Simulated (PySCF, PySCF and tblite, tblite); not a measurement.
# C₄H₁₁BrSi: telling isomers apart by computed NMR, part 4 of 4

PySCF and tblite. Atoms count from 0. The steps go on from the part before.

## (16) Shieldings, isomer A, conformer 2: mPW1PW91/pcSseg-1 in acetone

What the job is given:

```
{"job": {"xc": "mPW1PW91", "basis": "pcSseg-1", "solvent": "acetone", "kind": "nmr", "pop": false}, "charge": 0, "multiplicity": 1}
C      0.362376    -1.131863    -1.290432
C      0.557274    -0.558203     0.113673
Si     1.558220     1.076020     0.048071
C     -0.785282    -0.457986     0.826239
C     -1.695456     0.650671     0.339427
Br    -0.477712    -0.197872     2.763095
H     -0.179087    -2.077937    -1.257518
H      1.329749    -1.312702    -1.753459
H     -0.190085    -0.445071    -1.927896
H      1.156854    -1.287318     0.672583
H      1.554934     1.743329     1.345556
H      2.920335     0.708239    -0.337311
H      0.967407     1.945375    -0.973342
H     -1.308781    -1.419013     0.774788
H     -1.231509     1.624208     0.486210
H     -1.905899     0.518285    -0.720186
H     -2.640336     0.633868     0.880595
```

Log:

```text
coarse grid: 61656 points
cycle   1  E = -3022.5209780549  dE = -9.210e-01  |g| = 7.406e-01  |ddm| = 3.577e+00
cycle   2  E = -3022.5218617570  dE = -8.837e-04  |g| = 4.743e-01  |ddm| = 5.916e-01
cycle   3  E = -3022.5549790610  dE = -3.312e-02  |g| = 1.428e-01  |ddm| = 4.166e-01
cycle   4  E = -3022.5598243258  dE = -4.845e-03  |g| = 2.422e-02  |ddm| = 1.420e-01
cycle   5  E = -3022.5599400209  dE = -1.157e-04  |g| = 8.414e-03  |ddm| = 2.711e-02
cycle   6  E = -3022.5599573692  dE = -1.735e-05  |g| = 1.386e-03  |ddm| = 7.976e-03
cycle   7  E = -3022.5599576648  dE = -2.956e-07  |g| = 6.419e-04  |ddm| = 1.818e-03
final grid: 128928 points
cycle   8  E = -3022.5599745688  dE = -1.117e-08  |g| = 8.770e-04  |ddm| = 2.651e-03
cycle   9  E = -3022.5599743986  dE =  1.702e-07  |g| = 1.232e-03  |ddm| = 1.836e-03
cycle  10  E = -3022.5599747461  dE = -3.475e-07  |g| = 7.523e-05  |ddm| = 1.061e-03
cycle  11  E = -3022.5599747475  dE = -1.401e-09  |g| = 9.261e-06  |ddm| = 7.384e-05
cycle  12  E = -3022.5599747475  dE = -1.273e-11  |g| = 3.963e-06  |ddm| = 1.619e-05
converged SCF energy = -3022.5599747475

GIAO shielding tensors (ppm)
atom      isotropic    diamagn.    paramagn.     s11        s22        s33       span
  0 C      167.526     247.341     -79.815    152.858    161.810    187.911     35.053
  1 C      153.510     250.489     -96.979    132.122    152.611    175.798     43.677
  2 Si     418.838     880.170    -461.331    391.426    403.108    461.981     70.556
  3 C      115.015     245.620    -130.605     75.285    111.342    158.419     83.134
  4 C      160.886     248.469     -87.583    146.678    153.802    182.179     35.501
  5 Br    2102.615    3124.473   -1021.858   1462.705   1894.934   2950.206   1487.501
  6 H       30.412      29.873       0.539     25.570     28.037     37.630     12.060
  7 H       30.306      29.591       0.715     25.153     28.003     37.761     12.608
  8 H       30.589      30.945      -0.356     26.342     29.214     36.213      9.871
  9 H       29.770      31.968      -2.197     24.430     30.695     34.187      9.756
 10 H       27.427      29.543      -2.116     22.567     28.403     31.311      8.743
 11 H       28.213      29.587      -1.374     24.832     25.713     34.093      9.261
 12 H       28.074      29.841      -1.767     24.805     26.523     32.893      8.088
 13 H       27.081      30.973      -3.892     22.110     26.950     32.184     10.074
 14 H       30.343      30.334       0.009     27.041     29.382     34.607      7.566
 15 H       29.920      30.536      -0.616     24.254     28.540     36.967     12.712
 16 H       29.901      29.095       0.806     24.938     28.196     36.567     11.629
```

Run time: 30 s. Hardware: 1 thread of Arm Neoverse V1, shared host; peak memory 1 GiB.

This run: HOMO -7.88 eV, LUMO 0.01 eV; dipole 3.09 D.

## (17) Single-point energy, isomer A, conformer 2: PBE/pcseg-1 in acetone

Changed since step 16:

```diff
@@ -1,2 +1,2 @@
-{"job": {"xc": "mPW1PW91", "basis": "pcSseg-1", "solvent": "acetone", "kind": "nmr", "pop": false}, "charge": 0, "multiplicity": 1}
+{"job": {"xc": "PBE", "basis": "pcseg-1", "solvent": "acetone", "kind": "sp"}, "charge": 0, "multiplicity": 1}
 C      0.362376    -1.131863    -1.290432
```

Log:

```text
coarse grid: 61656 points
cycle   1  E = -3021.5279491932  dE = -9.402e-01  |g| = 4.797e-01  |ddm| = 3.976e+00
cycle   2  E = -3021.4383200702  dE =  8.963e-02  |g| = 7.461e-01  |ddm| = 1.288e+00
cycle   3  E = -3021.5906077196  dE = -1.523e-01  |g| = 9.213e-02  |ddm| = 8.630e-01
cycle   4  E = -3021.5925365179  dE = -1.929e-03  |g| = 4.443e-02  |ddm| = 1.625e-01
cycle   5  E = -3021.5930290463  dE = -4.925e-04  |g| = 8.868e-03  |ddm| = 4.855e-02
cycle   6  E = -3021.5930469186  dE = -1.787e-05  |g| = 3.107e-03  |ddm| = 1.263e-02
cycle   7  E = -3021.5930493061  dE = -2.387e-06  |g| = 7.797e-04  |ddm| = 3.626e-03
final grid: 128928 points
cycle   8  E = -3021.5930966096  dE =  7.847e-08  |g| = 1.211e-03  |ddm| = 4.260e-03
cycle   9  E = -3021.5930959183  dE =  6.913e-07  |g| = 2.032e-03  |ddm| = 3.501e-03
cycle  10  E = -3021.5930969954  dE = -1.077e-06  |g| = 1.565e-04  |ddm| = 2.115e-03
cycle  11  E = -3021.5930970017  dE = -6.265e-09  |g| = 3.496e-05  |ddm| = 1.999e-04
cycle  12  E = -3021.5930970020  dE = -3.174e-10  |g| = 6.626e-06  |ddm| = 4.769e-05
converged SCF energy = -3021.5930970020
```

Run time: 11 s. Hardware: 1 thread of Arm Neoverse V1, shared host; peak memory 0.67 GiB.

This run: HOMO -6.52 eV, LUMO -0.92 eV; dipole 2.96 D.

## (18) Shieldings, isomer A, conformer 3: mPW1PW91/pcSseg-1 in acetone

What the job is given:

```
{"job": {"xc": "mPW1PW91", "basis": "pcSseg-1", "solvent": "acetone", "kind": "nmr", "pop": false}, "charge": 0, "multiplicity": 1}
C     -1.229033    -0.872733     0.421715
C     -0.369556     0.041892    -0.446618
Si    -1.166281     1.782129    -0.587746
C      1.072594     0.127721     0.032160
C      1.779593    -1.204553     0.205036
Br     1.155994     1.105650     1.746624
H     -2.263389    -0.842808     0.084914
H     -1.204301    -0.546900     1.460312
H     -0.894900    -1.908363     0.375748
H     -0.318650    -0.397744    -1.451389
H     -1.677696     2.205245     0.710789
H     -0.150774     2.711180    -1.086416
H     -2.260798     1.662015    -1.552084
H      1.642380     0.760680    -0.653764
H      2.827928    -1.049763     0.454648
H      1.325427    -1.790847     1.000478
H      1.724464    -1.770771    -0.724318
```

Log:

```text
coarse grid: 61656 points
cycle   1  E = -3022.5207189776  dE = -9.112e-01  |g| = 7.464e-01  |ddm| = 3.577e+00
cycle   2  E = -3022.5214194915  dE = -7.005e-04  |g| = 4.835e-01  |ddm| = 6.117e-01
cycle   3  E = -3022.5562965725  dE = -3.488e-02  |g| = 1.400e-01  |ddm| = 4.266e-01
cycle   4  E = -3022.5609460442  dE = -4.649e-03  |g| = 2.542e-02  |ddm| = 1.386e-01
cycle   5  E = -3022.5610719700  dE = -1.259e-04  |g| = 8.444e-03  |ddm| = 2.756e-02
cycle   6  E = -3022.5610895069  dE = -1.754e-05  |g| = 1.412e-03  |ddm| = 8.131e-03
cycle   7  E = -3022.5610898008  dE = -2.940e-07  |g| = 6.167e-04  |ddm| = 1.789e-03
final grid: 128928 points
cycle   8  E = -3022.5610321489  dE =  1.152e-08  |g| = 8.244e-04  |ddm| = 2.119e-03
cycle   9  E = -3022.5610320155  dE =  1.334e-07  |g| = 1.134e-03  |ddm| = 1.663e-03
cycle  10  E = -3022.5610322976  dE = -2.821e-07  |g| = 7.006e-05  |ddm| = 9.479e-04
cycle  11  E = -3022.5610322987  dE = -1.149e-09  |g| = 8.173e-06  |ddm| = 6.848e-05
cycle  12  E = -3022.5610322987  dE = -1.091e-11  |g| = 3.646e-06  |ddm| = 1.458e-05
converged SCF energy = -3022.5610322987

GIAO shielding tensors (ppm)
atom      isotropic    diamagn.    paramagn.     s11        s22        s33       span
  0 C      175.276     247.734     -72.458    167.515    172.038    186.273     18.757
  1 C      156.583     250.390     -93.807    137.570    153.274    178.906     41.337
  2 Si     407.494     880.095    -472.601    370.760    391.951    459.769     89.009
  3 C      112.073     247.220    -135.148     68.396    115.327    152.495     84.099
  4 C      157.558     246.380     -88.823    129.639    155.471    187.563     57.923
  5 Br    2290.037    3125.425    -835.388   1768.423   2129.696   2971.991   1203.568
  6 H       30.676      29.948       0.728     25.367     28.648     38.013     12.645
  7 H       30.390      30.829      -0.439     25.292     31.621     34.256      8.964
  8 H       30.218      30.553      -0.334     24.772     28.557     37.326     12.555
  9 H       30.086      32.470      -2.384     26.297     27.025     36.937     10.640
 10 H       28.019      29.623      -1.604     24.268     27.693     32.095      7.827
 11 H       28.019      29.665      -1.646     24.106     26.508     33.443      9.337
 12 H       28.062      29.446      -1.384     24.382     25.591     34.214      9.832
 13 H       26.808      31.682      -4.873     23.567     24.755     32.103      8.535
 14 H       29.779      28.743       1.036     24.733     28.120     36.485     11.752
 15 H       29.732      29.958      -0.227     26.347     28.599     34.249      7.902
 16 H       30.352      29.479       0.872     25.291     27.163     38.602     13.312
```

Run time: 29 s. Hardware: 1 thread of Arm Neoverse V1, shared host; peak memory 1 GiB.

In short: HOMO -7.97 eV, LUMO 0.08 eV; dipole 3.10 D.

## (19) Single-point energy, isomer A, conformer 3: PBE/pcseg-1 in acetone

Changed since step 18:

```diff
@@ -1,2 +1,2 @@
-{"job": {"xc": "mPW1PW91", "basis": "pcSseg-1", "solvent": "acetone", "kind": "nmr", "pop": false}, "charge": 0, "multiplicity": 1}
+{"job": {"xc": "PBE", "basis": "pcseg-1", "solvent": "acetone", "kind": "sp"}, "charge": 0, "multiplicity": 1}
 C     -1.229033    -0.872733     0.421715
```

Log:

```text
coarse grid: 61656 points
cycle   1  E = -3021.5274219587  dE = -9.318e-01  |g| = 4.854e-01  |ddm| = 3.979e+00
cycle   2  E = -3021.4363710817  dE =  9.105e-02  |g| = 7.531e-01  |ddm| = 1.313e+00
cycle   3  E = -3021.5917882093  dE = -1.554e-01  |g| = 9.046e-02  |ddm| = 8.754e-01
cycle   4  E = -3021.5935947283  dE = -1.807e-03  |g| = 4.473e-02  |ddm| = 1.537e-01
cycle   5  E = -3021.5940988014  dE = -5.041e-04  |g| = 7.671e-03  |ddm| = 4.834e-02
cycle   6  E = -3021.5941118812  dE = -1.308e-05  |g| = 3.109e-03  |ddm| = 1.104e-02
cycle   7  E = -3021.5941142819  dE = -2.401e-06  |g| = 6.406e-04  |ddm| = 3.420e-03
final grid: 128928 points
cycle   8  E = -3021.5940722773  dE =  5.732e-08  |g| = 9.724e-04  |ddm| = 3.093e-03
cycle   9  E = -3021.5940718373  dE =  4.400e-07  |g| = 1.630e-03  |ddm| = 2.722e-03
cycle  10  E = -3021.5940725260  dE = -6.887e-07  |g| = 1.028e-04  |ddm| = 1.650e-03
cycle  11  E = -3021.5940725287  dE = -2.694e-09  |g| = 2.939e-05  |ddm| = 1.390e-04
cycle  12  E = -3021.5940725289  dE = -2.192e-10  |g| = 4.461e-06  |ddm| = 3.383e-05
converged SCF energy = -3021.5940725289
```

Run time: 10 s. Hardware: 1 thread of Arm Neoverse V1, shared host; peak memory 0.68 GiB.

In short: HOMO -6.60 eV, LUMO -0.86 eV; dipole 2.99 D.

## (20) Averages, isomer A: properties at mPW1PW91/pcSseg-1 in acetone

What the job is given:

```
{"job": {"study": "conf", "smiles": "C[C@H](Br)[C@@H](C)[SiH3]", "search": {"seed": 3463, "n_embed": 60, "ff_keep": 14, "window": 2.5, "nmax": 6, "temps": [250, 298.15, 350], "t_ref": 298.15, "order": 0.002}, "level": {"nmr": {"xc": "mPW1PW91", "basis": "pcSseg-1", "solvent": "acetone"}, "sp": {"xc": "PBE", "basis": "pcseg-1", "solvent": "acetone"}, "change": "mPW1PW91/pcSseg-1; solvent acetone; energies PBE/pcseg-1"}, "kind": "conf"}, "charge": 0, "multiplicity": 1}
C     -1.753858    -0.725034     0.447729
C     -0.494982    -0.251943    -0.277598
Si    -0.613414     1.638219    -0.594199
C      0.752422    -0.614267     0.501333
C      2.048745    -0.135478    -0.119861
Br     0.895025    -2.601863     0.683941
H     -1.732622    -1.802496     0.609562
H     -2.642067    -0.493052    -0.135440
H     -1.846312    -0.238710     1.418234
H     -0.449965    -0.760468    -1.247798
H     -0.335476     2.340223     0.660774
H      0.345709     2.042206    -1.622450
H     -1.972898     1.924948    -1.046824
H      0.671239    -0.270486     1.535206
H      2.905379    -0.530439     0.424022
H      2.119526    -0.461349    -1.156342
H      2.096552     0.952021    -0.090198
```

Log:

```text
conformer  sym    E(xTB)   E(DFT)   G(298.15 K)  weight  dipole/D
    1     C1      0.000    0.000    0.000   0.8058    2.464
    2     C1      0.306    1.504    1.568   0.0572    2.963
    3     C1      0.201    0.856    1.049   0.1371    2.992

mean shielding (ppm) by class
class atoms           250 K   298.15 K      350 K
  0 C  0            165.776    166.158      166.5
  1 C  1            153.778    153.873    153.955
  2 Si 2            410.367    410.457    410.573
  3 C  3            108.225    108.518    108.805
  4 C  4            155.392    155.596    155.798
  5 Br 5           2159.648   2163.034   2165.753
  6 H  6,7,8         30.321     30.328     30.334
  7 H  9             30.194     30.181     30.167
  8 H  10,11,12      27.995     27.995     27.994
  9 H  13            27.239      27.22     27.202
 10 H  14,15,16      29.893     29.899     29.905
```

Wall time 2 min (1 thread of Arm Neoverse V1, shared host). This counts the runs that the step sums up.

Against the first level, at 298 K (shieldings, ppm; largest changes first):

```
        atoms  PBE0/pcSseg-1  mPW1PW91/pcSseg-1 in acetone  change
          Br5           2113                          2163     +50
           C3          114.2                         108.5    -5.7
          Si2          412.7                         410.5    -2.3
           C0          168.0                         166.2    -1.8
           C1          155.3                         153.9    -1.5
           C4          156.8                         155.6    -1.2
          H13          27.49                         27.22   -0.27
           H9          30.32                         30.18   -0.14
H10, H11, H12          27.90                         28.00   +0.10
H14, H15, H16          29.96                         29.90   -0.07
```

Weights: from PBE0/pcSseg-1 energies 1: 66 %, 2: 7 %, 3: 27 %; from PBE/pcseg-1 in acetone energies 1: 81 %, 2: 6 %, 3: 14 % (with a dispersion term where the level has one and the same thermal terms, so they don't follow from the SCF energies alone). Times: 1.8 min and 2 min.

## (21) Which isomer fits the signals?

What the job is given:

```
{"job": {"study": "set", "relation": "diastereomers", "members": [{"smiles": "[CH3:1][C@@H:2]([SiH3:3])[C@H:4]([CH3:5])[Br:6]"}, {"smiles": "[CH3:1][C@H:2]([SiH3:3])[C@H:4]([CH3:5])[Br:6]"}], "charge": 0, "search": {"seed": 3463, "n_embed": 60, "ff_keep": 14, "window": 2.5, "nmax": 6, "temps": [250, 298.15, 350], "t_ref": 298.15, "order": 0.002}, "level": {"nmr": {"xc": "PBE0", "basis": "pcSseg-1"}}, "dp4": {"C": [1.5, 10], "H": [0.15, 10]}, "second_levels": [{"nmr": {"xc": "mPW1PW91", "basis": "pcSseg-1", "solvent": "acetone"}, "wide": true, "sp": {"xc": "PBE", "basis": "pcseg-1", "solvent": "acetone"}, "change": "mPW1PW91/pcSseg-1; solvent acetone; energies PBE/pcseg-1"}], "kind": "set"}, "charge": 0, "multiplicity": 1}
C     -1.753858    -0.725034     0.447729
C     -0.494982    -0.251943    -0.277598
Si    -0.613414     1.638219    -0.594199
C      0.752422    -0.614267     0.501333
C      2.048745    -0.135478    -0.119861
Br     0.895025    -2.601863     0.683941
H     -1.732622    -1.802496     0.609562
H     -2.642067    -0.493052    -0.135440
H     -1.846312    -0.238710     1.418234
H     -0.449965    -0.760468    -1.247798
H     -0.335476     2.340223     0.660774
H      0.345709     2.042206    -1.622450
H     -1.972898     1.924948    -1.046824
H      0.671239    -0.270486     1.535206
H      2.905379    -0.530439     0.424022
H      2.119526    -0.461349    -1.156342
H      2.096552     0.952021    -0.090198
```

Log:

```text
isomer  G rel   conformers  SMILES
A     0.135      3   C[C@H](Br)[C@@H](C)[SiH3]
B     0.000      3   C[C@H]([SiH3])[C@H](C)Br

signals of isomer A at the second level: probabilities [0.97724, 0.02276]
```

The 2 candidates (diastereomers), with energies and dipoles from their ensembles above, at 298 K; shieldings at PBE0/pcSseg-1:

```
isomer                     SMILES  conformers    ΔE    ΔG  μ rms (D)
     A  C[C@H](Br)[C@@H](C)[SiH3]           3  0.11  0.14       2.00
     B   C[C@H]([SiH3])[C@H](C)Br           3  0.00  0.00       2.03
```

Energies in kcal/mol.

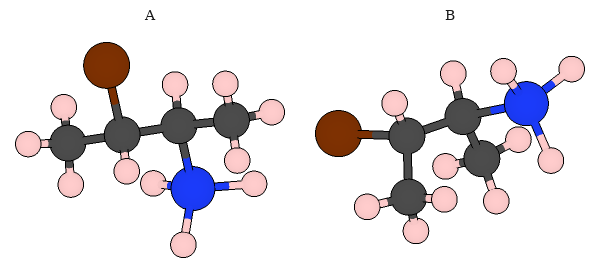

The leading conformer of each candidate.

The signals of isomer A, computed at a second level (mPW1PW91/pcSseg-1 in acetone), stand in for a spectrum. The test takes 4 C values, 4 H values (hydrogens on carbon alone). Each candidate's shieldings are matched to them by assigned atoms (like hydrogens of one group may swap) by a straight-line fit, or by a shift alone where signals are few or close (slope 1; a small slope inflates the errors), and the errors are weighed by Student-t tails (C: width 1.5 ppm, H: width 0.15 ppm).

```
candidate  C slope  C mean error  C largest  H slope  H mean error  H largest  P(C)  P(H)  P(all)
        A     0.92           0.6        0.9     0.93          0.04       0.09  94.3  72.2    97.7
        B     0.97           1.4        2.8     1.04          0.08       0.15   5.7  27.8     2.3
```

Errors in ppm, probabilities in per cent.

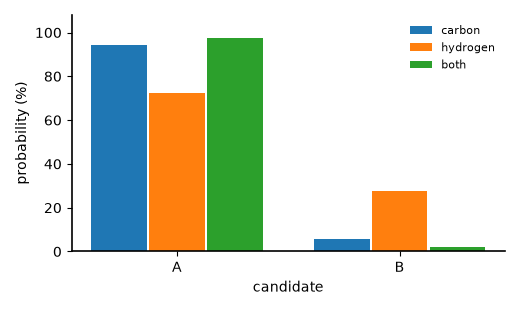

Probabilities for the signals of isomer A.

## (22) Outcome

This closing draws on all 4 parts.

| quantity | value |
| --- | --- |
| conformers, isomer A | 3; the first in weight is no. 1 (C1), 66 % at 298 K |
| root-mean-square dipole, isomer A | 2.00 D |
| averaged 13C shifts, isomer A (PBE0/pcSseg-1) | 72.7, 31.6, 30.1, 18.9 ppm |
| averaged 1H shifts, isomer A (PBE0/pcSseg-1) | 4.23, 3.82, 1.75, 1.40, 1.39 ppm |
| averaged 29Si shifts, isomer A (PBE0/pcSseg-1) | -63.6 ppm |
| conformers, isomer B | 3; the first in weight is no. 2 (C1), 67 % at 298 K |
| root-mean-square dipole, isomer B | 2.03 D |
| averaged 13C shifts, isomer B (PBE0/pcSseg-1) | 71.8, 31.0, 26.0, 15.0 ppm |
| averaged 1H shifts, isomer B (PBE0/pcSseg-1) | 4.62, 3.81, 1.65, 1.61, 1.41 ppm |
| averaged 29Si shifts, isomer B (PBE0/pcSseg-1) | -65.2 ppm |
| lowest in free energy | A, B, within 0.5 kcal/mol of one another |
| signals of A (mPW1PW91/pcSseg-1 in acetone) | best fit A, 98 % |

In words: At 298 K conformer 1 holds 66 % of the ensemble for isomer A (70 % at 250 K, 62 % at 350 K). Among conformers of isomer A over 5 %, C0 differs by 11.2 ppm, while the average moves by 0.5 ppm from 250 to 350 K. Spin-orbit coupling is left out, which matters at and beside the heavy atoms. At 298 K conformer 2 holds 67 % of the ensemble for isomer B (70 % at 250 K, 65 % at 350 K). xTB puts no. 1 lowest, DFT no. 2. Among conformers of isomer B over 5 %, C0 differs by 7.7 ppm, while the average moves by 0.4 ppm from 250 to 350 K. Going from PBE0/pcSseg-1 to mPW1PW91/pcSseg-1 in acetone moves Br5 of isomer A most, by 50 ppm of raw shielding; the energies behind both averages, dispersion terms included where typed, rank the same conformer first. The test names the right isomer, A, with 98 %. The stand-in spectrum is computed, so it shares geometries and errors with the candidates; a measured one would test harder.
